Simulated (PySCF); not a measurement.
# C5H10 (SMILES C/C=C\CC): levels of theory compared

We compute a comparison of 6 runs (B3LYP/6-31G*, BLYP/6-31G*, CAM-B3LYP/6-31G*, M06-2X/6-31G*, PBE/6-31G*, r2SCAN/6-31G*) of C5H10. Input form: a Python script.

The results are computed with PySCF 2.14.0.

1 further run of the same task is left out (set aside as unsound or not needed).

**1. The molecule**

C5H10 has 15 atoms, charge 0, and is taken as a singlet. As SMILES, `C/C=C\CC`. The shape is that of a GFN2-xTB optimisation. This is one conformer, not always the lowest.

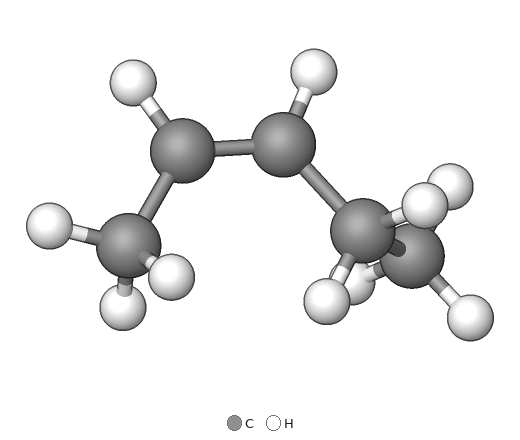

The structure, seen from a chosen angle (carbon grey, hydrogen white).

**2. A single-point energy at B3LYP/6-31G(d) (spherical functions) (run 1)**

Contents of run.py:

```python
from pyscf import gto, dft

mol = gto.M(
    atom='''
C   -1.118190   0.264820   1.815260
C    0.314650   0.484320   1.431360
C    0.891700   0.048190   0.322390
C    0.232570  -0.732900  -0.771580
C    0.327620   0.008590  -2.105160
H   -1.291170   0.579360   2.840860
H   -1.781000   0.838910   1.167090
H   -1.391680  -0.785320   1.727520
H    0.904280   1.055780   2.135840
H    1.936760   0.271900   0.147630
H   -0.814550  -0.917130  -0.533360
H    0.734600  -1.700060  -0.869350
H    1.368180   0.180760  -2.373320
H   -0.141670  -0.570030  -2.897760
H   -0.172090   0.972820  -2.037410
''',
    charge=0,
    max_memory=1860,
    spin=0,
    basis='6-31g*',
    verbose=3,
)

mf = dft.RKS(mol, xc='b3lyp')
mf.conv_tol = 1e-10
mf.grids.level = 5
mf.kernel()
if not mf.converged:
    mf = mf.newton().run(mf.mo_coeff, mf.mo_occ)

energy = mf.e_tot
print('E(%s) = %.9f' % ('B3LYP', energy))
```

Run with:

```sh
$ OMP_NUM_THREADS=1 python run.py
```

The log of the run:

```text
converged SCF energy = -196.531240726844
E(B3LYP) = -196.531240727
```

It took 30 s on 1 thread of Intel Xeon at 2.70GHz, shared host; peak memory 0.47 GiB.

**3. The energy at BLYP/6-31G(d) (spherical functions) (run 2)**

Contents of run.py:

```python
from pyscf import gto, dft

mol = gto.M(
    atom='''
C     -1.118190     0.264820     1.815260
C      0.314650     0.484320     1.431360
C      0.891700     0.048190     0.322390
C      0.232570    -0.732900    -0.771580
C      0.327620     0.008590    -2.105160
H     -1.291170     0.579360     2.840860
H     -1.781000     0.838910     1.167090
H     -1.391680    -0.785320     1.727520
H      0.904280     1.055780     2.135840
H      1.936760     0.271900     0.147630
H     -0.814550    -0.917130    -0.533360
H      0.734600    -1.700060    -0.869350
H      1.368180     0.180760    -2.373320
H     -0.141670    -0.570030    -2.897760
H     -0.172090     0.972820    -2.037410
''',
    max_memory=1860,
    verbose=3,
    basis='6-31g*',
    charge=0,
)

ks = dft.RKS(mol, xc='blyp')
ks.grids.level = 5
ks.conv_tol = 1e-10
ks.kernel()
if not ks.converged:
    ks = ks.newton().run(ks.mo_coeff, ks.mo_occ)

e_tot = ks.e_tot
print('E(%s) = %.9f' % ('BLYP', e_tot))
```

Run with:

```sh
$ OMP_NUM_THREADS=1 python run.py
```

The log of the run:

```text
converged SCF energy = -196.394222931478
E(BLYP) = -196.394222931
```

Wall time 33 s (1 thread of Intel Xeon at 2.70GHz, shared host); peak memory 0.46 GiB.

Runs 3 to 4 aren't shown in full; the table further down has their settings and results.

**4. A single-point energy at PBE/6-31G(d) (spherical functions) (run 5)**

Contents of calc.py:

```python
# 2-Pentene, (Z)-
from pyscf import gto, dft

mol = gto.Mole()
mol.atom = '''
C     -1.118190     0.264820     1.815260
C      0.314650     0.484320     1.431360
C      0.891700     0.048190     0.322390
C      0.232570    -0.732900    -0.771580
C      0.327620     0.008590    -2.105160
H     -1.291170     0.579360     2.840860
H     -1.781000     0.838910     1.167090
H     -1.391680    -0.785320     1.727520
H      0.904280     1.055780     2.135840
H      1.936760     0.271900     0.147630
H     -0.814550    -0.917130    -0.533360
H      0.734600    -1.700060    -0.869350
H      1.368180     0.180760    -2.373320
H     -0.141670    -0.570030    -2.897760
H     -0.172090     0.972820    -2.037410
'''
mol.basis = '6-31g*'
mol.verbose = 3
mol.max_memory = 1860
mol.build()

ks = dft.RKS(mol)
ks.xc = 'pbe'
ks.grids.level = 5
ks.conv_tol = 1e-10
ks.kernel()
if not ks.converged:
    ks = ks.newton().run(ks.mo_coeff, ks.mo_occ)

etot = ks.e_tot
print('E = %.10f Eh' % etot)
```

Run with:

```sh
$ OMP_NUM_THREADS=1 python calc.py
```

The log of the run:

```text
converged SCF energy = -196.236291114473
E = -196.2362911145 Eh
```

It took 32 s on 1 thread of Intel Xeon at 2.70GHz, shared host; peak memory 0.47 GiB.

**5. A single-point energy at r2SCAN/6-31G(d) (spherical functions) (run 6)**

Contents of input.py:

```python
# 2-Pentene, (Z)-
from pyscf import gto, dft

mol = gto.M(
    atom='''
C     -1.118190     0.264820     1.815260
C      0.314650     0.484320     1.431360
C      0.891700     0.048190     0.322390
C      0.232570    -0.732900    -0.771580
C      0.327620     0.008590    -2.105160
H     -1.291170     0.579360     2.840860
H     -1.781000     0.838910     1.167090
H     -1.391680    -0.785320     1.727520
H      0.904280     1.055780     2.135840
H      1.936760     0.271900     0.147630
H     -0.814550    -0.917130    -0.533360
H      0.734600    -1.700060    -0.869350
H      1.368180     0.180760    -2.373320
H     -0.141670    -0.570030    -2.897760
H     -0.172090     0.972820    -2.037410
''',
    verbose=3,
    charge=0,
    basis='6-31g*',
    max_memory=1860,
)

mf = dft.RKS(mol)
mf.xc = 'r2scan'
mf.grids.level = 5
mf.conv_tol = 1e-10
mf.kernel()
if not mf.converged:
    mf = mf.newton().run(mf.mo_coeff, mf.mo_occ)

etot = mf.e_tot
print('E = %.10f Eh' % etot)
```

Run with:

```sh
$ OMP_NUM_THREADS=1 python input.py
```

The log of the run:

```text
converged SCF energy = -196.388964340646
E = -196.3889643406 Eh
```

Wall time 50 s (1 thread of Intel Xeon at 2.70GHz, shared host); peak memory 0.51 GiB.

**6. The series**

```csv
run,level,energy (Eh),dipole moment (D),HOMO energy (eV),LUMO energy (eV),wall time
1,B3LYP/6-31G* (spherical functions),-196.531241,0.24,-6.37,0.87,30 s
2,BLYP/6-31G* (spherical functions),-196.394223,0.25,-5.24,0.22,33 s
3,CAM-B3LYP/6-31G* (spherical functions),-196.399996,0.23,-7.94,2.31,51 s
4,M06-2X/6-31G* (spherical functions),-196.418267,0.23,-7.89,1.96,51 s
5,PBE/6-31G* (spherical functions),-196.236291,0.26,-5.44,0.04,32 s
6,r2SCAN/6-31G* (spherical functions),-196.388964,0.26,-5.70,0.21,50 s
```

**7. Summary of results**

| quantity | value |
| --- | --- |
| run 6: total energy | -196.38896 Eh |
| run 6: dipole moment | 0.26 D |
| run 6: HOMO energy | -5.70 eV |
| run 6: LUMO energy | 0.21 eV |
| run 6: HOMO–LUMO gap | 5.91 eV |

The dipole moment (its size) runs from 0.23 D (CAM-B3LYP/6-31G*) to 0.26 D (PBE/6-31G*). The HOMO–LUMO gap runs from 5.47 eV (BLYP/6-31G*) to 10.25 eV (CAM-B3LYP/6-31G*). Totals of different functionals can't be ranked against each other. All runs together took 4.1 min, the longest 51 s.
